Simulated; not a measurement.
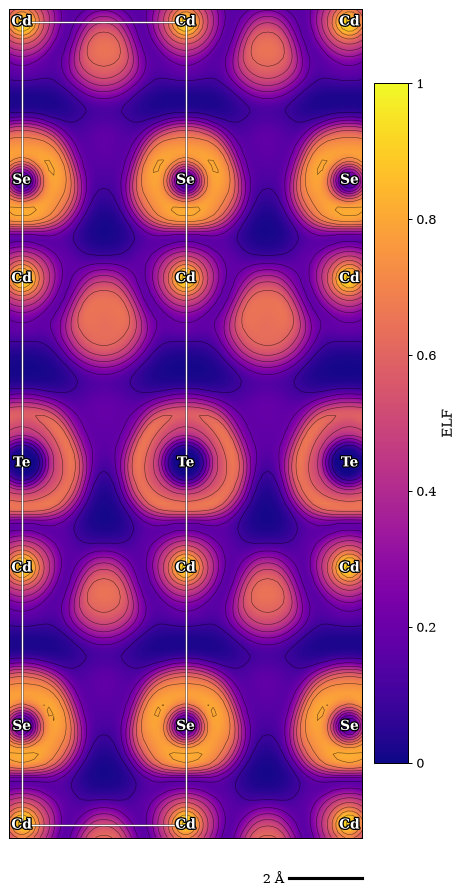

Figure 1: Cd3TeSe2. ELF on the (010) plane of the conventional cell.

Space group P3m1; a structure generated by program, which may or may not match a known phase; computed pressure about −4 GPa in this cell.

All numbers below come from DFT LDA, scalar-relativistic, plane waves, PAW.

In a PAW calculation such maps are meaningful between the atoms, not at the nuclei.

Interpret the plot.

Answer.
- The plane passes through Cd, Te and Se nuclei.
- Cd–Se (2.68 Å): the ELF is about 0.40 at the midpoint and 0.15 at its lowest between the atoms.
- Cd–Te (2.87 Å): the ELF is about 0.50 at the midpoint and 0.15 at its lowest between the atoms.
- The features right at Cd lie inside the PAW spheres, where the map follows smoothed inner orbitals and isn't to be read closely.

Does the calculation make it a metal, or give it a gap?

Answer. It is metallic or semimetallic at this level of theory: no gap opens.

The LDA single point behind this (12 atoms in its input) needed 2.1 min (wall time) on 4 threads of Intel Xeon 6975P-C (Granite Rapids), with a peak memory of 3.6 GiB. The host was shared, and the program was a development build.
